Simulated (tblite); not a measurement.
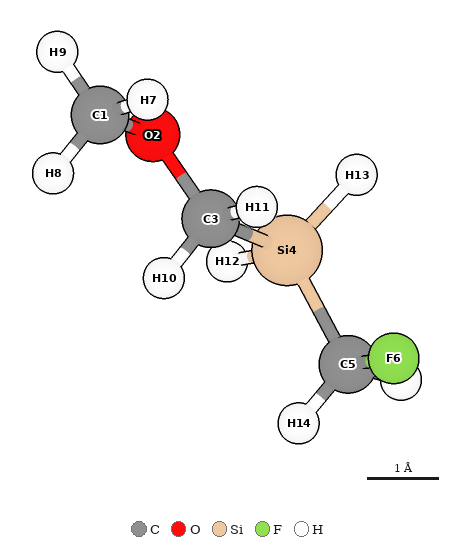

Figure 1. The input geometry (ball-and-stick view, seen at a tilt; atoms are numbered from 1 in the order of the input).

## C3H9FOSi: geometry relaxation

C3H9FOSi, SMILES COC[SiH2]CF, computed with GFN2-xTB geometry optimisation, gas phase (tblite 0.8.0).

Input:
```
{"job": {"xc": "GFN2-xTB", "basis": "xTB", "kind": "relax"}, "charge": 0, "multiplicity": 1}
C     -2.779700    -0.158500     0.343000
O     -1.648500    -0.108000    -0.509000
C     -0.417700    -0.021700     0.260900
Si     1.158200     0.102900    -0.760900
C      2.628700     0.057600     0.372900
F      2.479500     1.008700     1.329300
H     -2.859200     0.762900     0.935300
H     -2.741500    -1.025700     1.004200
H     -3.672700    -0.235900    -0.286000
H     -0.358500    -0.901900     0.908000
H     -0.484800     0.866600     0.898500
H      1.242600    -1.053500    -1.700200
H      1.156400     1.343400    -1.559300
H      2.737300    -0.906800     0.865900
H      3.555400     0.277900    -0.169600
```

The first line tells a small driver script what to run in tblite; the rest is the geometry in Å.

Run as:
```bash
OMP_NUM_THREADS=1 python <driver script> task.json out
```

The program's output:
```
step      E/eV     max force
  0    -585.15434    2.368
  1    -585.25168    1.049
  2    -585.27901    0.331
  3    -585.28896    0.306
  4    -585.29773    0.182
  5    -585.30122    0.176
  6    -585.30347    0.105
  7    -585.30475    0.083
  8    -585.30624    0.097
  9    -585.30820    0.169
 10    -585.31043    0.209
 11    -585.31256    0.190
 12    -585.31449    0.124
 13    -585.31609    0.088
 14    -585.31730    0.079
 15    -585.31818    0.089
 16    -585.31881    0.068
 17    -585.31933    0.054
 18    -585.31981    0.056
 19    -585.32029    0.054
 20    -585.32072    0.053
 21    -585.32105    0.040
 22    -585.32128    0.036
 23    -585.32128    0.036
 24    -585.32137    0.030
 25    -585.32165    0.035
 26    -585.32173    0.037
 27    -585.32197    0.031
 28    -585.32211    0.024
 29    -585.32229    0.033
 30    -585.32249    0.037
 31    -585.32277    0.046
 32    -585.32315    0.052
 33    -585.32363    0.065
 34    -585.32414    0.086
 35    -585.32457    0.072
 36    -585.32485    0.041
 37    -585.32503    0.038
 38    -585.32518    0.038
 39    -585.32536    0.047
 40    -585.32555    0.037
 41    -585.32574    0.037
 42    -585.32592    0.032
 43    -585.32609    0.047
 44    -585.32627    0.047
 45    -585.32646    0.034
 46    -585.32662    0.031
 47    -585.32674    0.024
 48    -585.32682    0.021
 49    -585.32690    0.024
 50    -585.32699    0.031
 51    -585.32710    0.027
 52    -585.32717    0.017
 53    -585.32720    0.013
 54    -585.32722    0.011
 55    -585.32724    0.010
 56    -585.32725    0.010
 57    -585.32726    0.009
 58    -585.32727    0.011
 59    -585.32728    0.011
 60    -585.32730    0.013
 61    -585.32732    0.011
 62    -585.32733    0.007
 63    -585.32733    0.005
 64    -585.32733    0.005
 65    -585.32734    0.007
 66    -585.32734    0.006
 67    -585.32735    0.006
 68    -585.32736    0.006
 69    -585.32736    0.007
 70    -585.32737    0.009
 71    -585.32738    0.006
 72    -585.32738    0.007
 73    -585.32739    0.006
 74    -585.32739    0.010
 75    -585.32740    0.014
 76    -585.32742    0.015
 77    -585.32744    0.012
 78    -585.32746    0.014
 79    -585.32748    0.014
 80    -585.32752    0.018
 81    -585.32755    0.019
 82    -585.32758    0.013
 83    -585.32760    0.012
 84    -585.32762    0.009
 85    -585.32763    0.008
 86    -585.32764    0.007
 87    -585.32764    0.007
 88    -585.32765    0.005
 89    -585.32765    0.005
 90    -585.32766    0.007
 91    -585.32767    0.006
 92    -585.32768    0.004
 93    -585.32768    0.004
```

Trajectory as extended XYZ (Å, eV, eV/Å), 7 of the 12 frames kept, from step=0 to step=93:
```
15
Properties=species:S:1:pos:R:3:forces:R:3 step=0 energy=-585.15434
C    -2.7797   -0.1585    0.3430    0.0890   0.2260  -0.4520
O    -1.6485   -0.1080   -0.5090    0.6860  -0.0090   0.6060
C    -0.4177   -0.0217    0.2609   -1.1210   0.0280  -0.1060
Si    1.1582    0.1029   -0.7609   -1.0940  -0.2200  -2.0890
C     2.6287    0.0576    0.3729    0.8390  -0.3970  -0.1450
F     2.4795    1.0087    1.3293    0.0960   0.5210   0.7320
H    -2.8592    0.7629    0.9353    0.0450  -0.0940   0.0710
H    -2.7415   -1.0257    1.0042    0.0560  -0.0610   0.1280
H    -3.6727   -0.2359   -0.2860    0.2620  -0.0090  -0.0340
H    -0.3585   -0.9019    0.9080   -0.0750  -0.0650   0.2050
H    -0.4848    0.8666    0.8985   -0.0550   0.0050   0.2130
H     1.2426   -1.0535   -1.7002    0.0680   0.2760   0.3030
H     1.1564    1.3434   -1.5593    0.0490  -0.0910   0.1750
H     2.7373   -0.9068    0.8659    0.1510  -0.0780   0.2270
H     3.5554    0.2779   -0.1696    0.0050  -0.0330   0.1660
15
Properties=species:S:1:pos:R:3:forces:R:3 step=16 energy=-585.31881
C    -2.7497   -0.1508    0.3138   -0.0310  -0.0050  -0.0030
O    -1.5834   -0.1002   -0.4646    0.0000   0.0070   0.0230
C    -0.4178   -0.0192    0.3308    0.0480   0.0000  -0.0120
Si    1.0897    0.0895   -0.8285    0.0240   0.0040  -0.0640
C     2.6129    0.0503    0.3427    0.0190   0.0090   0.0230
F     2.4662    1.0119    1.3258    0.0180   0.0230   0.0300
H    -2.8585    0.7544    0.9251   -0.0080   0.0080  -0.0120
H    -2.7399   -1.0209    0.9831   -0.0140  -0.0140  -0.0070
H    -3.5878   -0.2301   -0.3738   -0.0380   0.0030  -0.0230
H    -0.3589   -0.8986    0.9921    0.0070   0.0130   0.0060
H    -0.4715    0.8644    0.9856    0.0060  -0.0190   0.0050
H     1.2175   -1.0624   -1.7245   -0.0460  -0.0130   0.0230
H     1.1019    1.3468   -1.5775   -0.0360   0.0090   0.0160
H     2.7226   -0.9020    0.8668    0.0300  -0.0210   0.0150
H     3.5522    0.2748   -0.1641    0.0200  -0.0030  -0.0210
15
Properties=species:S:1:pos:R:3:forces:R:3 step=33 energy=-585.32363
C    -2.7602   -0.1507    0.2986    0.0130   0.0060  -0.0130
O    -1.5781   -0.0989   -0.4573    0.0280  -0.0110  -0.0010
C    -0.4192   -0.0220    0.3505    0.0340   0.0030   0.0110
Si    1.0920    0.0886   -0.8108   -0.0610   0.0090   0.0200
C     2.6402    0.0570    0.3362   -0.0330  -0.0100  -0.0350
F     2.5125    1.0215    1.3202    0.0250  -0.0310  -0.0130
H    -2.8757    0.7518    0.9131   -0.0170  -0.0030  -0.0130
H    -2.7683   -1.0256    0.9627   -0.0140   0.0050  -0.0310
H    -3.5825   -0.2196   -0.4108   -0.0140  -0.0020   0.0220
H    -0.3663   -0.9044    1.0086    0.0070   0.0200  -0.0080
H    -0.4829    0.8575    1.0094    0.0270  -0.0150  -0.0020
H     1.1756   -1.0793   -1.6930    0.0060   0.0280   0.0210
H     1.0769    1.3494   -1.5570   -0.0050  -0.0340   0.0170
H     2.7630   -0.8974    0.8557    0.0160   0.0260   0.0240
H     3.5687    0.2799   -0.1933   -0.0110   0.0080   0.0030
15
Properties=species:S:1:pos:R:3:forces:R:3 step=50 energy=-585.32699
C    -2.7710   -0.1472    0.2718   -0.0100  -0.0020   0.0000
O    -1.5653   -0.0943   -0.4449    0.0140   0.0040   0.0200
C    -0.4262   -0.0278    0.3924    0.0310  -0.0010   0.0050
Si    1.0795    0.0817   -0.7711    0.0010   0.0050   0.0040
C     2.6660    0.0612    0.3205    0.0000   0.0020  -0.0070
F     2.5879    1.0323    1.3022   -0.0080   0.0030  -0.0100
H    -2.9050    0.7473    0.8933    0.0070   0.0060  -0.0030
H    -2.8089   -1.0314    0.9209    0.0030  -0.0070  -0.0010
H    -3.5713   -0.2021   -0.4629   -0.0190   0.0010  -0.0110
H    -0.3879   -0.9130    1.0462   -0.0050   0.0070  -0.0100
H    -0.4926    0.8495    1.0535   -0.0030  -0.0130  -0.0100
H     1.1593   -1.0862   -1.6526   -0.0090   0.0110   0.0110
H     1.0428    1.3380   -1.5224   -0.0070  -0.0140   0.0070
H     2.8242   -0.8850    0.8447   -0.0080   0.0000  -0.0060
H     3.5640    0.2850   -0.2587    0.0130  -0.0020   0.0070
15
Properties=species:S:1:pos:R:3:forces:R:3 step=59 energy=-585.32728
C    -2.7711   -0.1465    0.2676   -0.0010   0.0010   0.0000
O    -1.5606   -0.0928   -0.4415    0.0040  -0.0010   0.0070
C    -0.4239   -0.0294    0.4000    0.0070  -0.0010   0.0020
Si    1.0788    0.0813   -0.7664   -0.0060   0.0000  -0.0060
C     2.6700    0.0628    0.3166   -0.0010  -0.0010  -0.0010
F     2.5921    1.0366    1.2955    0.0020   0.0000   0.0020
H    -2.9073    0.7471    0.8899    0.0030   0.0010   0.0020
H    -2.8139   -1.0327    0.9140    0.0040   0.0000  -0.0010
H    -3.5677   -0.1986   -0.4719   -0.0020   0.0010  -0.0040
H    -0.3890   -0.9155    1.0520   -0.0010  -0.0010  -0.0060
H    -0.4908    0.8467    1.0617   -0.0040  -0.0040  -0.0020
H     1.1524   -1.0867   -1.6469   -0.0040  -0.0020   0.0010
H     1.0311    1.3357   -1.5181    0.0000   0.0020  -0.0010
H     2.8259   -0.8833    0.8416   -0.0030   0.0020   0.0100
H     3.5695    0.2833   -0.2614    0.0010   0.0030  -0.0040
15
Properties=species:S:1:pos:R:3:forces:R:3 step=76 energy=-585.32742
C    -2.7692   -0.1446    0.2669   -0.0020   0.0030   0.0020
O    -1.5582   -0.0916   -0.4411   -0.0030  -0.0050   0.0020
C    -0.4224   -0.0348    0.4017    0.0010  -0.0010  -0.0040
Si    1.0772    0.0815   -0.7675    0.0120   0.0000   0.0090
C     2.6679    0.0653    0.3170    0.0020   0.0010   0.0000
F     2.5926    1.0493    1.2863    0.0020  -0.0050  -0.0040
H    -2.9006    0.7472    0.8929   -0.0080  -0.0010   0.0030
H    -2.8150   -1.0333    0.9100    0.0010   0.0040  -0.0060
H    -3.5657   -0.1906   -0.4734    0.0010   0.0020   0.0050
H    -0.3883   -0.9262    1.0465    0.0010   0.0030  -0.0030
H    -0.4898    0.8362    1.0699    0.0010  -0.0040  -0.0030
H     1.1484   -1.0872   -1.6468    0.0010  -0.0060  -0.0040
H     1.0306    1.3357   -1.5197   -0.0050   0.0010   0.0020
H     2.8192   -0.8760    0.8524   -0.0020   0.0080   0.0010
H     3.5689    0.2770   -0.2623   -0.0030  -0.0010   0.0020
15
Properties=species:S:1:pos:R:3:forces:R:3 step=93 energy=-585.32768
C    -2.7710   -0.1370    0.2669    0.0000   0.0000   0.0000
O    -1.5602   -0.0849   -0.4416   -0.0010   0.0000   0.0000
C    -0.4227   -0.0527    0.4003    0.0000  -0.0020   0.0000
Si    1.0784    0.0762   -0.7658    0.0000   0.0020   0.0010
C     2.6690    0.0740    0.3185   -0.0010   0.0000  -0.0010
F     2.6068    1.0899    1.2549   -0.0010   0.0000   0.0010
H    -2.8938    0.7453    0.9081   -0.0010  -0.0010   0.0010
H    -2.8256   -1.0360    0.8945    0.0020  -0.0010  -0.0010
H    -3.5687   -0.1623   -0.4730    0.0000   0.0020   0.0000
H    -0.3943   -0.9567    1.0274    0.0000  -0.0020   0.0020
H    -0.4832    0.8054    1.0856    0.0000   0.0000  -0.0020
H     1.1610   -1.0909   -1.6471    0.0000   0.0000   0.0020
H     1.0197    1.3328   -1.5125    0.0000   0.0010  -0.0040
H     2.8083   -0.8508    0.8846    0.0020   0.0000   0.0000
H     3.5720    0.2556   -0.2678    0.0000  -0.0010   0.0000
```

Key numbers:

```json
{"quantity": "outcome", "value": "converged"}
{"quantity": "total energy", "value": "−585.3277 eV"}
{"quantity": "hardware", "value": "1 CPU thread, shared host"}
{"quantity": "peak memory", "value": "0.19 GiB"}
```

Time and hardware: the GFN2-xTB geometry optimisation behind this (15 atoms in its input) needed 0.5 s of wall time on one thread of Intel Xeon at 2.8 GHz. The machine was shared with other jobs, which can slow a run.
